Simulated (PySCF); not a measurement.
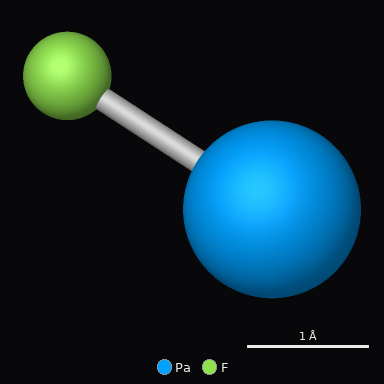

A diatomic species, drawn at its B3LYP/ANO-RCC-VDZP (UKS) bond length. The species is neutral and a spin triplet. Singly occupied orbitals: φ↑ σ↑. Program: PySCF 2.14.0; spin-free X2C-1e, Gaussian nucleus.

Give the equilibrium distance, the harmonic wavenumber and the dissociation energy to ground-configuration atoms with B3LYP/ANO-RCC-VDZP (UKS); B97-3/ANO-RCC-VDZP (UKS); HF/ANO-RCC-VDZP (UHF); MP2/ANO-RCC-VDZP (UHF); PBE/ANO-RCC-VDZP (UKS); PBE0/ANO-RCC-VDZP (UKS); SCS-MP2/ANO-RCC-VDZP (UHF); r2SCAN/ANO-RCC-VDZP (UKS).

The species is PaF.

| level | r_e (Å) | ω_e (cm⁻¹) | D_e (eV) |
| --- | --- | --- | --- |
| B3LYP/ANO-RCC-VDZP (UKS) | 2.061 | 567 | 7.02 |
| B97-3/ANO-RCC-VDZP (UKS) | 2.057 | 563 | 6.89 |
| HF/ANO-RCC-VDZP (UHF) | 2.089 | 546 | 4.92 |
| MP2/ANO-RCC-VDZP (UHF) | 2.051 | 581 | 7.59 |
| PBE/ANO-RCC-VDZP (UKS) | 2.048 | 575 | 7.39 |
| PBE0/ANO-RCC-VDZP (UKS) | 2.044 | 579 | 6.92 |
| SCS-MP2/ANO-RCC-VDZP (UHF) | 2.061 | 573 | 7.38 |
| r2SCAN/ANO-RCC-VDZP (UKS) | 2.047 | 580 | 6.94 |
